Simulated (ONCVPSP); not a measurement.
# Pseudopotential generation for Hf: ONCV, PBE

Do these settings give a usable potential? It is generated, then checked for transferability, scattering, ghosts and hardness.

The numbers are computed with ONCVPSP 4.0.1.1 (patched build) (PBE, scalar-relativistic, spin-unpolarised reference atom).

## 1. The atom and the settings

Typed settings, in words:

| Quantity | Value |
| --- | --- |
| element | hafnium (Hf, Z = 72) |
| type | optimised norm-conserving Vanderbilt (ONCV) |
| frozen core | [Xe] 4f14 |
| valence charge | 4 |
| reference configuration | 5d2 6s2 |
| partial waves | 6s: rc 3.00 bohr, ncon 3, nbas 8, qcut 2.4 1/bohr, 2 projectors, debl 1.9 Ha; p scattering state at 0.02 Ha: rc 2.85 bohr, ncon 4, nbas 8, qcut 3 1/bohr, 3 projectors, debl 3.8 Ha; 5d: rc 2.25 bohr, ncon 4, nbas 9, qcut 4.1 1/bohr, 2 projectors, debl 3.6 Ha |
| local potential | polynomial inside 1.75 bohr (lpopt 5, dvloc0 0 Ha) |
| core correction | Teter function, fcfact 4, rcfact 1.7 |

An earlier all-electron run gives the scale for the radii.

All-electron outer shells of the reference configuration (PBE, scalar-relativistic, ld1.x):

```csv
shell,level (eV),outermost node (bohr),outermost maximum (bohr)
4f,-16.83,–,0.45
6s,-5.11,1.37,2.89
5d,-2.69,0.67,1.69
6p,-1.40,1.66,4.05
```

## 2. Generation

Hf.dat

```
# ATOM AND REFERENCE CONFIGURATION
# atsym  z   nc   nv     iexc    psfile
  Hf 72.00   12    2        4      upf
#
#   n    l    f
    1    0    2.00
    2    0    2.00
    2    1    6.00
    3    0    2.00
    3    1    6.00
    3    2   10.00
    4    0    2.00
    4    1    6.00
    4    2   10.00
    4    3   14.00
    5    0    2.00
    5    1    6.00
    5    2    2.00
    6    0    2.00
#
# PSEUDOPOTENTIAL AND OPTIMIZATION
# lmax
    2
#
#   l,   rc,      ep,       ncon, nbas, qcut
    0    3.00    0.00    3    8    2.40
    1    2.85    0.02    4    8    3.00
    2    2.25    0.00    4    9    4.10
#
# LOCAL POTENTIAL
# lloc, lpopt,  rc(5),   dvloc0
    4    5    1.75    0.00
#
# VANDERBILT-KLEINMAN-BYLANDER PROJECTORs
# l, nproj, debl
    0    2    1.90
    1    3    3.80
    2    2    3.60
#
# MODEL CORE CHARGE
# icmod, fcfact, rcfact
    3    4.00    1.70
#
# LOG DERIVATIVE ANALYSIS
# epsh1, epsh2, depsh
   -2.00    5.00    0.02
#
# OUTPUT GRID
# rlmax, drl
    6.00    0.01
#
# TEST CONFIGURATIONS
# ncnf
    4
# nvcnf
#   n    l    f
    2
    5    2    2.00
    6    0    1.00
#
    2
    5    2    2.00
    6    0    0.00
#
    2
    5    2    1.00
    6    0    0.00
#
    2
    5    2    1.00
    6    0    2.00
#
```

Launch:

```
$ oncvpsp.x < Hf.dat > Hf.out
```

What the program wrote to Hf.out (without the consistency checks and plot data):

```text
ONCVPSP  (Optimized Norm-Conservinng Vanderbilt PSeudopotential)
scalar-relativistic version 4.0.1.1, modified

#   n    l    f        energy (Ha)
    1    0    2.00    -2.3993057E+03
    2    0    2.00    -4.1032280E+02
    2    1    6.00    -3.6025786E+02
    3    0    2.00    -9.3493473E+01
    3    1    6.00    -7.8539285E+01
    3    2   10.00    -6.0851548E+01
    4    0    2.00    -1.8835842E+01
    4    1    6.00    -1.3930869E+01
    4    2   10.00    -7.5950016E+00
    4    3   14.00    -6.1866015E-01
    5    0    2.00    -2.4627984E+00
    5    1    6.00    -1.3073203E+00
    5    2    2.00    -9.8817132E-02
    6    0    2.00    -1.8773180E-01

Reference configufation results
  iterations    34
  all-electron total energy (Ha)   -1.50782169D+04

Begin loop to  construct optimized pseudo wave functions
and semi-local pseudopoentials for all angular momenta

   Wellstate for l =  0  n =  8
     eigenvalue =   1.7123
     asymptotic potential =   2.2123
     half-point radius =  4.9004

Calculating optimized projector #   1

 for l=   0

    Fraction of norm inside rc  0.404765
    Optimizing pswf for qcut=   2.40 a_B^-1,  ecut=   2.89 Ha
    Residual kinetic energy error=  2.29D-04 Ha

    Energy error per electron        Cutoff
         Ha          eV             Ha
         0.01000     0.27211        1.41
         0.00100     0.02721        2.38
         0.00010     0.00272        4.98
         0.00001     0.00027       21.16

Calculating optimized projector #   2

 for l=   0

    Fraction of norm inside rc  0.199933
    Optimizing pswf for qcut=   2.40 a_B^-1,  ecut=   2.89 Ha
    Residual kinetic energy error=  8.82D-02 Ha

    Energy error per electron        Cutoff
         Ha          eV             Ha
         0.01000     0.27211        5.80
         0.00100     0.02721       25.01
         0.00010     0.00272       36.57
         0.00001     0.00027       69.86

WARNING wellstate: moderately localized bound state found for n= 6 l=  1
WARNING scattering state with energy  0.05000000
WARNING will be used for the first projector

   Wellstate for l =  1  n =  6
     eigenvalue =   0.0500
     asymptotic potential =   0.5500
     half-point radius =  5.2132

   Wellstate for l =  1  n =  9
     eigenvalue =   3.8500
     asymptotic potential =   4.3500
     half-point radius =  4.6536

   Wellstate for l =  1  n = 11
     eigenvalue =   7.6500
     asymptotic potential =   8.1500
     half-point radius =  4.6897

Calculating optimized projector #   1

 for l=   1

    Fraction of norm inside rc  0.242226
    Optimizing pswf for qcut=   3.01 a_B^-1,  ecut=   4.52 Ha
    Residual kinetic energy error=  4.54D-04 Ha

    Energy error per electron        Cutoff
         Ha          eV             Ha
         0.01000     0.27211        1.10
         0.00100     0.02721        2.73
         0.00010     0.00272       21.15
         0.00001     0.00027       26.63

Calculating optimized projector #   2

 for l=   1

    Fraction of norm inside rc  0.177859
    Optimizing pswf for qcut=   3.01 a_B^-1,  ecut=   4.52 Ha
    Residual kinetic energy error=  1.60D-01 Ha

    Energy error per electron        Cutoff
         Ha          eV             Ha
         0.01000     0.27211        9.55
         0.00100     0.02721       19.17
         0.00010     0.00272       28.17
         0.00001     0.00027       31.08

Calculating optimized projector #   3

 for l=   1

    Fraction of norm inside rc  0.115641
    Optimizing pswf for qcut=   3.01 a_B^-1,  ecut=   4.52 Ha
    Residual kinetic energy error=  1.21D+00 Ha

    Energy error per electron        Cutoff
         Ha          eV             Ha
         0.01000     0.27211       25.32
         0.00100     0.02721       42.18
         0.00010     0.00272       52.18
         0.00001     0.00027       75.06

   Wellstate for l =  2  n =  8
     eigenvalue =   3.5012
     asymptotic potential =   4.0012
     half-point radius =  4.1919

Calculating optimized projector #   1

 for l=   2

    Fraction of norm inside rc  0.511200
    Optimizing pswf for qcut=   4.09 a_B^-1,  ecut=   8.37 Ha
    Residual kinetic energy error=  3.16D-03 Ha

    Energy error per electron        Cutoff
         Ha          eV             Ha
         0.01000     0.27211        7.10
         0.00100     0.02721       14.23
         0.00010     0.00272       55.53
         0.00001     0.00027       64.28

Calculating optimized projector #   2

 for l=   2

    Fraction of norm inside rc  0.159407
    Optimizing pswf for qcut=   4.09 a_B^-1,  ecut=   8.37 Ha
    Residual kinetic energy error=  4.87D-02 Ha

    Energy error per electron        Cutoff
         Ha          eV             Ha
         0.01000     0.27211       10.65
         0.00100     0.02721       33.69
         0.00010     0.00272       72.54
         0.00001     0.00027       81.44

Construct Vanderbilt / Kleinmman-Bylander projectors

B matrix Hermiticity error, ll=   0
   1   2   -9.0044E-05

  Orthonormal projector coefficients  5.4360E+00  8.2780E-01

B matrix Hermiticity error, ll=   1
   1   2    1.3833E-04
   1   3    1.9998E-04
   2   3   -2.3675E-04

  Orthonormal projector coefficients  7.7914E+00  3.3286E+00  7.3128E-01

B matrix Hermiticity error, ll=   2
   1   2    1.8612E-04

  Orthonormal projector coefficients  3.8194E+00 -2.2636E+00

Model core correction analysis
  based on d2Exc/dn_idn_j

d2excae - all-electron derivatives

   -1.776238D-02   -1.577021D-02
   -1.576725D-02   -2.516936D-02

d2excps - pseudofunction derivatives with no core correction

   -3.862138D-02   -2.015998D-02
   -2.016017D-02   -2.632388D-02

rms 2nd derivative error    1.089723E-02

rmatch, rhocmatch    2.1826    0.2611

Teter function model core charge with specified parameters

d2excps - pseudofunction derivatives with core correction

   -2.175297D-02   -1.329448D-02
   -1.329370D-02   -1.877430D-02

rms 2nd derivative error    4.155399E-03

Pseudoatom total energy   -2.882790

Diagnostic tests using Vanderbilt-Kleinman-Bylander pseudopotentials
  1 or more projectors used as specified by nproj input data

   l    rcore       rmatch      e in        delta e   norm test  slope test

   0   3.0147803   3.1063156  -0.1877318   0.0000212   1.0002558   1.0010026
   0   3.0147803   3.1063156   1.7122682   0.0003860   0.9999830   0.9999830

   1   2.8567606   2.9434980   0.0500000   0.0000013   1.0000302   1.0000302
   1   2.8567606   2.9434980   3.8500000   0.0000621   1.0002146   1.0002146
   1   2.8567606   2.9434980   7.6500000   0.0001926   1.0000728   1.0000728

   2   2.2623125   2.3310012  -0.0988171   0.0000002   1.0000160   1.0000159
   2   2.2623125   2.3310012   3.5011829   0.0000469   1.0001046   1.0001046

 Testing for bound ghosts
   n   l    E NL Schr. Eq   E Basis Diag.   E Cutoff

       0                       -0.289942     28.70  WARNING - GHOST(-)
   1   0       -0.187711       -0.186795     28.70

   2   1       -0.051410       -0.036242     48.07

   3   2       -0.098817       -0.094473     86.49

 Testing for highly-localized positive-energy ghosts
       l    <radius>/rc     E Basis Diag.   E Cutoff

       1        0.499908        6.120111     48.07  WARNING - GHOST(+)

Test configuration 0

   n   l     f        eae           eps        diff
   1   0  2.0000-2399.30568621
   2   0  2.0000 -410.32280412
   2   1  6.0000 -360.25786044
   3   0  2.0000  -93.49347343
   3   1  6.0000  -78.53928473
   3   2 10.0000  -60.85154841
   4   0  2.0000  -18.83584153
   4   1  6.0000  -13.93086894
   4   2 10.0000   -7.59500160
   4   3 14.0000   -0.61866015
   5   0  2.0000   -2.46279842
   5   1  6.0000   -1.30732029
   5   2  2.0000   -0.09881713   -0.09881696    1.74D-07
   6   0  2.0000   -0.18773180   -0.18771058    2.12D-05

    Total energies and differences
      AE_ref= -1.50782169D+04  AE_tst= -1.50782169D+04  dif=  0.00D+00
      PS_ref= -2.88279023D+00  PS_tst= -2.88279023D+00  dif=  4.88D-15
      PSP excitation error= -4.88D-15

Test configuration 1

   n   l     f        eae           eps        diff
   1   0  2.0000-2399.56221865
   2   0  2.0000 -410.57774446
   2   1  6.0000 -360.51286416
   3   0  2.0000  -93.74834921
   3   1  6.0000  -78.79416547
   3   2 10.0000  -61.10635536
   4   0  2.0000  -19.09076714
   4   1  6.0000  -14.18576903
   4   2 10.0000   -7.84979571
   4   3 14.0000   -0.87331243
   5   0  2.0000   -2.71739516
   5   1  6.0000   -1.56237824
   5   2  2.0000   -0.33833498   -0.34395318   -5.62D-03
   6   0  1.0000   -0.40333574   -0.41130746   -7.97D-03

    Total energies and differences
      AE_ref= -1.50782169D+04  AE_tst= -1.50779237D+04  dif=  2.93D-01
      PS_ref= -2.88279023D+00  PS_tst= -2.58604593D+00  dif=  2.97D-01
      PSP excitation error= -3.60D-03

Test configuration 2

   n   l     f        eae           eps        diff
   1   0  2.0000-2399.86452485
   2   0  2.0000 -410.87786526
   2   1  6.0000 -360.81309086
   3   0  2.0000  -94.04788888
   3   1  6.0000  -79.09371685
   3   2 10.0000  -61.40587446
   4   0  2.0000  -19.39047334
   4   1  6.0000  -14.48549530
   4   2 10.0000   -8.14945118
   4   3 14.0000   -1.17266053
   5   0  2.0000   -3.01650037
   5   1  6.0000   -1.86045423
   5   2  2.0000   -0.61387286   -0.62779860   -1.39D-02

    Total energies and differences
      AE_ref= -1.50782169D+04  AE_tst= -1.50774026D+04  dif=  8.14D-01
      PS_ref= -2.88279023D+00  PS_tst= -2.05112816D+00  dif=  8.32D-01
      PSP excitation error= -1.74D-02

Test configuration 3

psatom: WARNING lschvkbb convergence error n,l,iter=   3   2   4
ea(ii),et,emin,emax -1.079884E-01 -1.187872E-01 -1.187872E-01 -1.187872E-01
run_config: WARNING for fully non-local PS atom, stg. 1
 WARNING no output for configuration 4

Test configuration 4

   n   l     f        eae           eps        diff
   1   0  2.0000-2399.64650425
   2   0  2.0000 -410.66579550
   2   1  6.0000 -360.60083661
   3   0  2.0000  -93.83474880
   3   1  6.0000  -78.88057187
   3   2 10.0000  -61.19318784
   4   0  2.0000  -19.17744893
   4   1  6.0000  -14.27272140
   4   2 10.0000   -7.93727786
   4   3 14.0000   -0.96079454
   5   0  2.0000   -2.80485078
   5   1  6.0000   -1.64332539
   5   2  1.0000   -0.39233806   -0.39708436   -4.75D-03
   6   0  2.0000   -0.43553064   -0.44034400   -4.81D-03

    Total energies and differences
      AE_ref= -1.50782169D+04  AE_tst= -1.50779780D+04  dif=  2.39D-01
      PS_ref= -2.88279023D+00  PS_tst= -2.64173751D+00  dif=  2.41D-01
      PSP excitation error= -2.22D-03
```

Run time: 7.5 s. Hardware: 1 thread of Neoverse-N1, shared host.

The projector energies used in the p channel were 0.050, 3.850, 7.650 Ha; the program set a typed value aside.

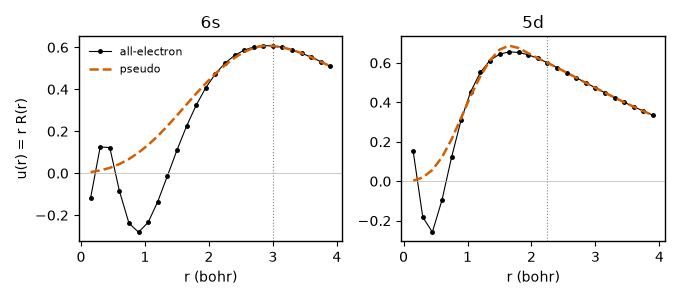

All-electron and pseudo partial waves (6s, 5d), with the matching radii dotted. The curves join 26 sampled radii, too few to resolve the innermost nodes.

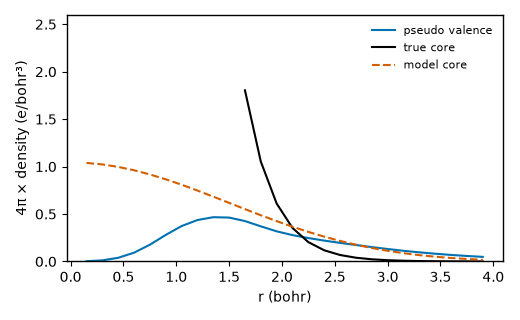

Valence density, true core and model core. The true core is left out near the nucleus, where the program caps it.

## 3. The configuration tests of the same run

1 test gave no usable energy difference (5d1 6s0).

Energies count from the reference configuration 5d2 6s2; the error is all-electron less pseudo.

| valence configuration | charge | ΔE all-electron (eV) | error AE − PS (meV) |
| --- | --- | --- | --- |
| 5d2 6s1 | +1 | 7.977 | -98 |
| 5d2 6s0 | +2 | 22.157 | -473 |
| 5d1 6s2 | +1 | 6.499 | -60 |

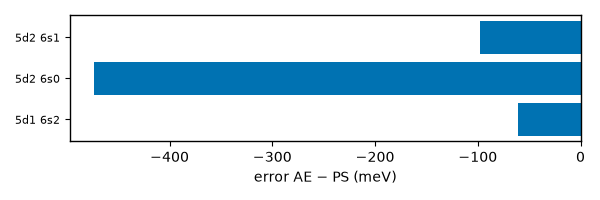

Error of the potential in each test configuration.

## 4. Does it scatter like the atom?

Taken from the files of the generation run. The phase is arctan(r·R′/R) of the radial function R, unwrapped, with energies in Ha. A pole is an energy at which the radial function vanishes at the test radius. The pseudo phase is shifted by a multiple of π to meet the all-electron one at the reference energy. Levels narrower than the energy grid can be missing from the poles. The last column is the largest difference on the grid between −0.5 and +0.5 Ha.

```tsv
channel	radius (bohr)	reference (Ha)	poles AE	poles PS	window around the reference with phases within 0.05 rad (Ha)	largest difference near zero (rad)
s	3.05	-0.19	0.63, 4.00	-0.29, 0.63, 3.33	-0.3 to 3.2	3.119
p	2.89	0.05	-1.27, 1.54	1.42	-0.9 to 2.6	0.022
d	2.29	-0.10	0.62	0.62	the whole range	0.002
```

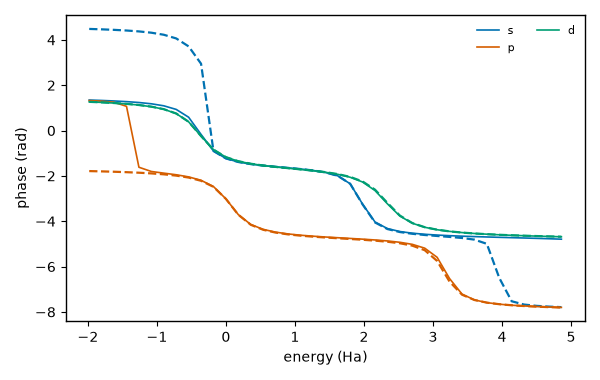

All-electron (solid) and pseudo (dashed) phases against energy.

## 5. Plane-wave cutoff and ghosts

From the same output: the cutoffs (Ha) at which the residual kinetic energy of the hardest occupied pseudo-wave falls to 1 and 0.1 mHa per electron are 14 Ha and 56 Ha.

The program's own ghost test: GHOST(-) flagged for s at -7.9 eV; GHOST(+) flagged for p at 166.5 eV.

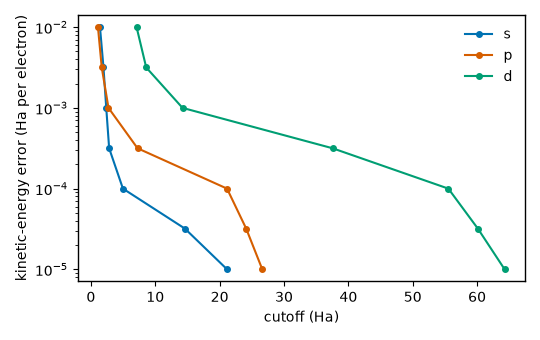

Convergence profile of the first projector's wave in each channel.

## 6. Summary of results

| quantity | value |
| --- | --- |
| cutoffs for 1 and 0.1 mHa per electron, occupied waves | 14 Ha and 56 Ha |
| bound ghosts | s at -7.89 eV |
| GHOST(+) flags | p at 167 eV |
| largest test error (AE − PS) | -473 meV, for 5d2 6s0 (1 test unsolved) |
| largest phase difference near zero energy, channels read | 3.119 rad |
| rms error of d²Exc/dn², without and with the model core | 10.90 and 4.16 mHa |
| projector energies reset by the program | p: 0.050, 3.850, 7.650 Ha |

It has a bound ghost (s), a state that the atom doesn't have, and that rules the file out. By total energies transferability is poor: the largest error is 473 meV on 22.2 eV, for 5d2 6s0. Of the tests 1 gave no usable energy difference, which is a warning in itself. The potential is soft on the atom at that tolerance: the looser tolerance needs 14 Ha. The tighter tolerance needs 56 Ha, and converged work needs a cutoff nearer that. At the looser tolerance the 5d wave is the slowest; 6s needs 2 Ha. Near zero energy the largest phase difference among the channels read is 3.12 rad, in the s channel. A step near π is an extra or missing state, not a misfit of shape. The pseudo curves have a pole with no partner nearby in the atom's: s at -0.29 Ha. The program also flags highly localised states, GHOST(+) (p). All of this concerns the isolated atom, not yet a solid.
